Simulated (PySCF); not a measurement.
# CH2N (SMILES C=[N]): U-wB97X-V/STO-3G

What is the energy change on altering one bond length of CH2N at U-wB97X-V/STO-3G? Input form: a Python script.

The calculation is run with PySCF 2.14.0.

9 further runs of the same task are left out: 1 that didn't finish, 8 set aside as unsound or not needed.

### Step 1. The system as given

The species is CH2N (4 atoms), meant as a doublet with charge 0. As SMILES, `C=[N]`. The coordinates come from a GFN2-xTB relaxation.

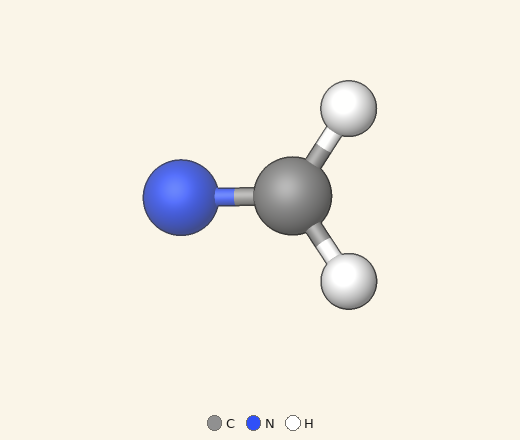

Viewed from a chosen angle; carbon grey, nitrogen blue, hydrogen white.

### Step 2. The energy at U-wB97X-V/STO-3G

input.py reads:

```python
from pyscf import gto, dft

mol = gto.M(
    atom='''
C      0.005121     0.003609    -0.000113
N      1.376325     1.113257     1.465898
H     -1.634689     0.867044    -0.929802
H      0.253261    -1.983910    -0.535983
''',
    unit='bohr',
    spin=1,
    max_memory=1860,
    verbose=4,
    basis='sto-3g',
)

calc0 = dft.UKS(mol)
calc0.xc = 'wb97x-v'
calc0.nlcgrids.level = 1
calc0.conv_tol = 1e-10
calc0.grids.level = 5
calc0.kernel()
if not calc0.converged:
    calc0 = calc0.newton().run(calc0.mo_coeff, calc0.mo_occ)

e_tot = calc0.e_tot
print('E(%s) = %.9f' % ('WB97X-V', e_tot))
```

Launch:

```console
OMP_NUM_THREADS=1 python input.py
```

What it wrote:

```text
PySCF version 2.14.0

[INPUT] num. atoms = 4
[INPUT] num. electrons = 15
[INPUT] charge = 0
[INPUT] spin (= nelec alpha-beta = 2S) = 1
[INPUT] symmetry False subgroup None
[INPUT] Mole.unit = bohr
[INPUT] Symbol           X                Y                Z      unit          X                Y                Z       unit  Magmom
[INPUT]  1 C      0.002709916497   0.001909800554  -0.000059797025 AA    0.005121000000   0.003609000000  -0.000113000000 Bohr   0.0
[INPUT]  2 N      0.728319824819   0.589110234297   0.775719815133 AA    1.376325000000   1.113257000000   1.465898000000 Bohr   0.0
[INPUT]  3 H     -0.865040165742   0.458819925665  -0.492030029068 AA   -1.634689000000   0.867044000000  -0.929802000000 Bohr   0.0
[INPUT]  4 H      0.134019949615  -1.049839960516  -0.283629989041 AA    0.253261000000  -1.983910000000  -0.535983000000 Bohr   0.0

nuclear repulsion = 28.0211458194165
number of shells = 8
number of NR pGTOs = 36
number of NR cGTOs = 12
basis = sto-3g
ecp = {}

[... 90 lines left out ...]
converged SCF energy = -92.7405614561176  <S^2> = 0.7609891  2S+1 = 2.0109591
E(WB97X-V) = -92.740561456
```

It took 13 s on 1 thread of Arm Neoverse V1, shared host; peak memory 0.17 GiB.

### Step 3. The distorted shape

input.py reads:

```python
from pyscf import gto, dft

mol = gto.M(
    atom=[
    ('C', (-0.360095, -0.291690, -0.387950)),
    ('N', (0.728320, 0.589110, 0.775720)),
    ('H', (-1.227845, 0.165220, -0.879920)),
    ('H', (-0.228785, -1.343440, -0.671520)),
],
    charge=0,
    basis='sto-3g',
    spin=1,
    verbose=3,
    max_memory=1860,
)

mf = dft.UKS(mol, xc='wb97x-v')
mf.conv_tol = 1e-10
mf.grids.level = 5
mf.nlcgrids.level = 1
mf.kernel()
if not mf.converged:
    mf = mf.newton().run(mf.mo_coeff, mf.mo_occ)

energy = mf.e_tot
print(f'total energy: {energy:.8f} hartree')
```

Launch:

```console
OMP_NUM_THREADS=1 python input.py
```

What it wrote:

```text
WARN: HOMO -0.137312422438303 >= LUMO -0.137312422438304

converged SCF energy = -92.5807869204665  <S^2> = 0.7735035  2S+1 = 2.023367
total energy: -92.58078692 hartree
```

Run time: 15 s. Hardware: 1 thread of Arm Neoverse V1, shared host; peak memory 0.17 GiB.

### Step 4. What came out

At U-wB97X-V/STO-3G:

| quantity | value |
| --- | --- |
| first shape: total energy | -92.74056 Eh |
| first shape: dipole moment | 1.86 D |
| first shape: HOMO energy (highest over α and β) | -8.00 eV |
| first shape: LUMO energy (lowest over α and β) | 2.93 eV |
| first shape: ⟨S²⟩ | 0.761 |
| distorted shape: total energy | -92.58079 Eh |
| distorted shape: dipole moment | 1.53 D |
| distorted shape: HOMO energy (highest over α and β) | -6.56 eV |
| distorted shape: LUMO energy (lowest over α and β) | 2.26 eV |
| distorted shape: ⟨S²⟩ | 0.774 |
| energy change with the C1–N2 bond stretched from 1.214 to 1.821 Å | 4.348 eV |

In words: With the C1–N2 bond stretched from 1.214 to 1.821 Å the energy rises by 4.35 eV (419 kJ/mol). The first shape isn't relaxed at this level, so the change isn't measured from a minimum. The minimal basis adds a large error of its own. Mulliken charges (distorted shape) run from -0.12 on C1 to +0.08 on H3.
